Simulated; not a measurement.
Single-point calculation, with input and output: Pb3O2

- system: Pb3O2 (R-3m, 5 atoms in the cell)
- method: DFT PBE, scalar-relativistic, plane waves, PAW, no spin polarisation

The structure was made by swapping elements on the sites of another compound; it need not be a known phase. It belongs to a series of runs on one base structure; here: anti-tetradymite type (R-3m, No. 166). Figures and captions count atoms from 1; the log counts them from 0 in places.

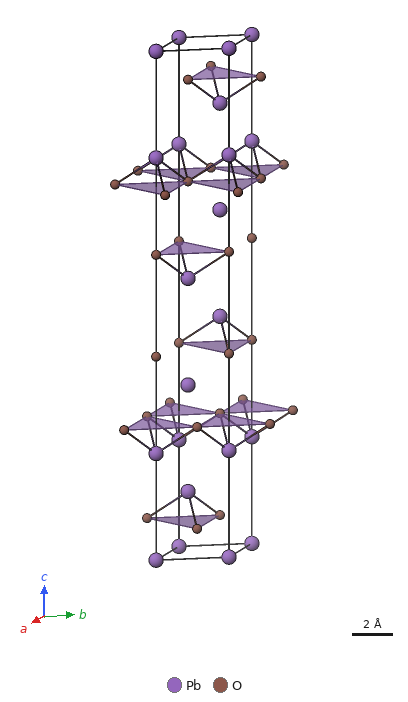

*The structure (polyhedral view of the cell 3 times as large as that of the calculation, set on its symmetry axes, seen slightly off an axis; polyhedra are completed across the faces of the cell).*

**Results in brief**

| quantity | value |
| --- | --- |
| outcome | converged |
| space group (tolerance 0.01 Å) | R-3m (166) |
| electrons treated | 54 |
| free energy | −36851.3574 eV |
| Fermi energy | 9.944 eV |
| gap on the k-point mesh | none (metallic) |
| pressure | −3.25 GPa |
| largest force (length of the vector) | 1.937 eV/Å |
| hardware | 1 thread of Intel Xeon (Sapphire Rapids), 176 GiB of memory available, shared host |
| wall time | 5 s |
| peak memory | 0.43 GiB |

Spin–orbit coupling is left out, which matters for Pb.

**Input file**
```yaml
crystal:
  lattice:
    - [1.8943977868, 1.0937310721, 8.7814946857]
    - [-1.8943977868, 1.0937310721, 8.7814946857]
    - [0.0, -2.1874621443, 8.7814946857]
  atoms:
    - { symbol: Pb, position: [0.0, 0.0, 0.0] }
    - { symbol: Pb, position: [0.2095, 0.2095, 0.2095] }
    - { symbol: Pb, position: [0.7905, 0.7905, 0.7905] }
    - { symbol: O, position: [0.4, 0.4, 0.4] }
    - { symbol: O, position: [0.6, 0.6, 0.6] }
basis:
  ecutwfc: 420
kpoints:
  mp_grid: { grid: [6, 6, 6] }
hamiltonian:
  xc: pbe
scf:
  occupations: { method: gaussian, width: 0.1 }
  lower_state_search: "off"
output:
  forces: true
  stress: true
  eigenvalues: true
```

Launched with:
```bash
dft run input.yaml --threads 1 --pin off --max-ram 2560MiB --backend cpu --events-out ev --progress --plain --runs-dir out
```

**What the program printed**
```
basis.fft_grid_basis auto: the FFT boxes are laid along the combinations [[1, 0, -1], [0, 1, -1], [0, 0, 1]] of the cell's own vectors, 3.789, 3.789 and 9.050 Å long. The dense box has 27×27×64 points. Along the cell's own vectors, as sized, it would have 64×64×64, 5.62 times as many. Of the 12 symmetry operations that the crystal satisfies within crystal.symmetry.tolerance (time reversal apart; of a slab, those that keep its plane) the dense box along the cell's own vectors carries 12, and the one as laid loses 8 of those. basis.fft_grid_basis: typed keeps the cell's own vectors: state it where this run's energies or levels are differenced outside the engine with another run's, or held beside a run that keeps those vectors.
Engine: dft, x86_64-unknown-linux-gnu
Pseudopotentials: kind: paw
Pseudopotential: Pb, paw, valence charge 14, recommended cutoff 420 eV (normal), Pb.paw
Pseudopotential: O, paw, valence charge 6, recommended cutoff 420 eV (normal), O.paw
Functional definition: PBE
  parameter kappa = 0.804
  parameter beta = 0.06672455060314922
  exchange = pbe_x(kappa = kappa, mu = beta*pi^2/3)
  correlation = pbe_c(beta = beta)
Crystal: 5 atoms, lattice volume = 109.170 Å³
Basis set: ecut = 420 eV, 2153 PW (Γ), FFT grids on a1−a3, a2−a3, a3, exchange–correlation on 54×54×128 points (8 copies of the dense FFT grid, shifted against one another)
Bands: 33, of which v1, the nominal top of the filled ones, is band 27 counted from 1 (26 counted from 0)
Symmetry: 12 space group operations
Space group: R-3m (ITA 166), of the structure as read, at distance tolerance 4.8e-5 Å
k-points: 32 of 216
Non-local potential: Pb, projectors of the file, l = 0: 2, l = 1: 2, l = 2: 2, l = 3: 2
Non-local potential: O, projectors of the file, l = 0: 2, l = 1: 2, l = 2: 1
PAW form: soft (Blöchl's): semilocal exchange-correlation on the pseudo side does not see the compensation charge
PAW one-centre angular grid: Pb, 590 points (default); XC on 64 Gauss nodes
PAW one-centre angular grid: O, 110 points (default); XC on 64 Gauss nodes
Initial density: superposition of atomic densities (neutral atoms: chi_scale 0, normalization atom), corrected by the library's trained network
Initial wavefunctions: pseudopotential atomic-orbital guess
Functional: x = pbe(κ = 0.804, μ = 0.2195149727645171), c = pbe(β = 0.06672455060314922)
SCF iter   1: F=—  HF=-36851.363204 eV  |F-HF|=—  |Δ(HF+E_count)|=         —  Δρ=4.96e-3  dr2=3.86e-2  ethr=1.77e-3  ⟨swp⟩=7.8  Hψ=5111  notcnv=0
preconditioner: auto → Kerker (q_TF=auto, 2.426 Å⁻¹)  [metal: Δε(μ)=0.038 eV  Ē_g=15.050 eV  σ=0.100 eV  W_gap=0.21  n_scr=30 (ndim 8)  ℏωp=26.1 eV  f_vac=0.000  D(μ)=2.78/eV (n_scr^D=24)]
SCF iter   2: F=—  HF=-36851.359832 eV  |F-HF|=—  |Δ(HF+E_count)|=   3.37e-3  Δρ=2.40e-3  dr2=1.24e-2  ethr=7.15e-5  ⟨swp⟩=1.1  Hψ=1316  notcnv=0
SCF iter   3: F=—  HF=-36851.357655 eV  |F-HF|=—  |Δ(HF+E_count)|=   2.18e-3  Δρ=5.70e-4  dr2=1.24e-3  ethr=2.30e-5  ⟨swp⟩=2.0  Hψ=1120  notcnv=0
SCF iter   4: F=—  HF=-36851.357421 eV  |F-HF|=—  |Δ(HF+E_count)|=   2.34e-4  Δρ=1.77e-4  dr2=6.54e-5  ethr=2.30e-6  ⟨swp⟩=2.2  Hψ=1280  notcnv=0
SCF iter   5: F=—  HF=-36851.357423 eV  |F-HF|=—  |Δ(HF+E_count)|=   2.00e-6  Δρ=4.46e-5  dr2=3.27e-6  ethr=1.21e-7  ⟨swp⟩=2.6  Hψ=1690  notcnv=0
SCF iter   6: F=—  HF=-36851.357423 eV  |F-HF|=—  |Δ(HF+E_count)|=   6.81e-7  Δρ=1.75e-5  dr2=5.66e-7  ethr=6.06e-9  ⟨swp⟩=2.5  Hψ=1672  notcnv=0
SCF iter   7: F=-36851.357424 eV  HF=-36851.357424 eV  |F-HF|=8.87e-9  |Δ(HF+E_count)|=   1.87e-7  Δρ=4.87e-6  dr2=4.82e-8  ethr=1.85e-10  ⟨swp⟩=9.3  Hψ=5204  notcnv=0
SCF 1 converged in 7 iterations: F = -36851.357424 eV  dr2 = 4.82e-8
  greatest PAW one-centre occupation: 0.982 electrons in one spin orbital (limit 2), on the Pb atom at site 0 (counted from 0), in its partial waves of l = 2
SCF converged after 7 iterations
Free energy (F): -36851.357424 eV
Harris-Foulkes:  -36851.357424 eV  (|F-HF|=8.87e-9)
Internal energy: -36851.343030 eV  (E = F + TS)
E sigma→0 (E₀):  -36851.350227 eV
Entropy (-TS):   -0.014393 eV (-2.879 meV/atom)
Fermi energy:    9.943620 eV
--- Per-component energies (eV) ---
  E_band       = -137.337588
  E_kinetic    = 1203.860275
  E_local      = -3662.811750  (includes V_loc(G=0)·N_el)
  E_nonlocal   = 1146.095637
  E_hartree    = 1413.290152
  E_xc         = -807.900230
  E_vxc        = -582.699577  (∫ρ·V_xc dr)
  E_paw        = -31528.077138  (= ΣΔE_a)
  E_vpaw       = -1068.366322  (= ΣTr[D̂ρ^β])
  E_aug_tail   = 0.004728  (compensation charges beyond the density's cutoff)
  E_ewald      = -4615.804703
  E_smearing   = -0.014393  (= −TS)
  E_closure    = 0.000000  (closes the sum)
  Σ components = -36851.357424   (vs F -36851.357424, Δ=0.00e0)
--- Forces (eV/Å), atoms counted from 1 ---
  atom   1  Pb    -0.00000000    -0.00000000    -0.00000000
  atom   2  Pb     0.00000000    -0.00000000     1.93735391
  atom   3  Pb     0.00000000     0.00000000    -1.93735391
  atom   4  O      0.00000000     0.00000000    -0.25001782
  atom   5  O      0.00000000    -0.00000000     0.25001782
  max |Σ_I F_I| component: 2.22e-16 eV/Å
--- Stress (GPa, compression-positive) ---
       -4.308003       0.000000       0.000000
        0.000000      -4.308003      -0.000000
        0.000000      -0.000000      -1.138272
  P = ⅓ Tr σ = -3.2514 GPa (-32.514 kbar)
--- Band table (eV; the first three rows and the last of 32) ---
  k-point 0: bands = ["-7.6911", "-7.5626", "-7.5059", "-7.5059", "-7.4235", "-7.3826", "-7.3826", "-7.2637", "-7.2517", "-7.2453", "-7.2453", "-7.2144", "-7.2144", "-7.1486", "-7.1486", "-7.0710", "-7.0710", "-1.1691", "1.0919", "2.5519", "7.3521", "7.3521", "7.4288", "7.4288", "7.4670", "7.6918", "10.8342", "11.5308", "13.6120", "13.6120", "14.5650", "14.5650", "16.0391"]
  k-point 1: bands = ["-7.8025", "-7.7153", "-7.5017", "-7.4634", "-7.3974", "-7.3471", "-7.3157", "-7.2671", "-7.2481", "-7.2323", "-7.2203", "-7.2065", "-7.2055", "-7.1510", "-7.0642", "-7.0160", "-6.9479", "-0.8116", "1.2445", "2.5869", "6.6883", "6.8274", "7.1586", "7.3725", "7.8000", "8.2440", "10.3995", "10.7179", "12.7713", "12.8226", "13.6705", "14.3733", "14.7522"]
  k-point 2: bands = ["-7.9816", "-7.8239", "-7.5035", "-7.4429", "-7.3757", "-7.2881", "-7.2666", "-7.2577", "-7.2419", "-7.2353", "-7.1929", "-7.1650", "-7.1647", "-7.1461", "-7.0570", "-6.8801", "-6.6042", "0.1215", "1.6669", "2.5619", "6.0085", "6.5173", "6.6468", "6.8905", "7.1357", "8.0790", "9.3207", "10.4794", "11.3938", "12.0248", "13.2885", "13.9433", "14.2315"]
  k-point 31: bands = ["-7.6773", "-7.5520", "-7.5049", "-7.5049", "-7.4520", "-7.3847", "-7.3847", "-7.2606", "-7.2536", "-7.2462", "-7.2462", "-7.2085", "-7.2085", "-7.1547", "-7.1547", "-7.0689", "-7.0689", "-1.1413", "1.0225", "2.6163", "7.0541", "7.3341", "7.3341", "7.4487", "7.4487", "8.8726", "8.9681", "13.4054", "13.4054", "14.1283", "14.5916", "15.4321", "15.4321"]
```

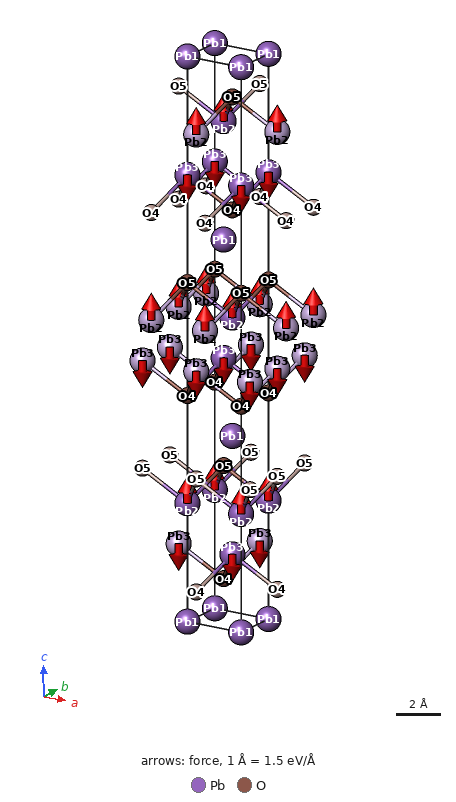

*Forces on the atoms as red arrows (ball-and-stick view of the cell 3 times as large as that of the calculation, set on its symmetry axes, seen slightly off an axis; neighbours outside the cell are drawn fainter; atoms are numbered from 1 in the order of the input).*

The largest act on Pb2, Pb3 (1.94 eV/Å). The geometry is not a stationary point of this energy.

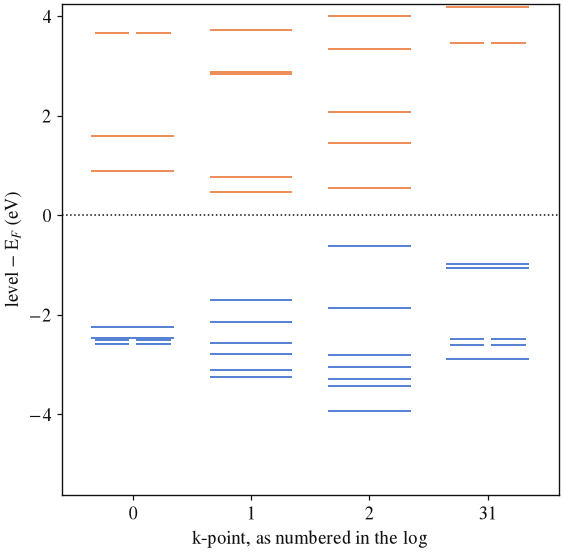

*Kohn–Sham levels near the Fermi level (dotted) at the few k-points that the log prints; levels within 0.02 eV of each other stand side by side.*

The system is metallic on the full mesh.
